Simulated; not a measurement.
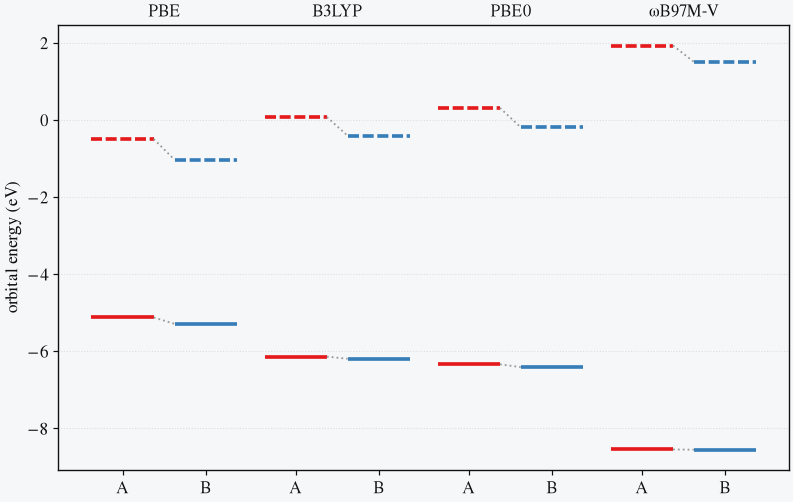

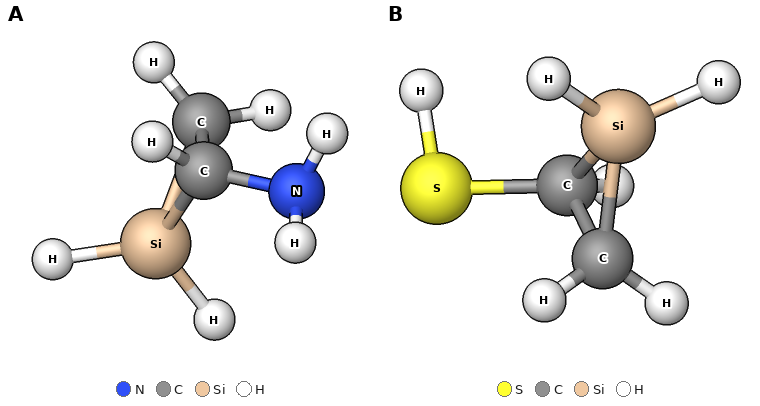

One change: A, C₂H₇NSi (SMILES N[C@H]1C[SiH2]1), becomes B, C₂H₆SSi (SMILES S[C@@H]1C[SiH2]1). NH₂ on C is replaced by SH. HOMO (solid) and LUMO (dashed) computed in def2-TZVPP at PBE0-D4/def2-TZVP geometries, both minima by their frequencies, gas phase. Empty levels above zero depend strongly on the basis.

### What does the change do to HOMO and LUMO?

PBE: the HOMO falls by 0.16 eV, the LUMO falls by 0.54 eV, and the separation goes from 4.63 to 4.25 eV. B3LYP: the HOMO falls by 0.06 eV, the LUMO falls by 0.48 eV, and the separation goes from 6.21 to 5.78 eV. PBE0: the HOMO falls by 0.07 eV, the LUMO falls by 0.50 eV, and the separation goes from 6.65 to 6.22 eV. ωB97M-V: the HOMO hardly moves, the LUMO falls by 0.42 eV, and the separation goes from 10.47 to 10.06 eV.

### Do the functionals agree on the effect?

They agree on the direction for both levels; the HOMO shift lies between −0.16 and −0.01 eV and the LUMO shift between −0.54 and −0.42 eV, while the separations themselves differ by up to 5.8 eV between functionals.
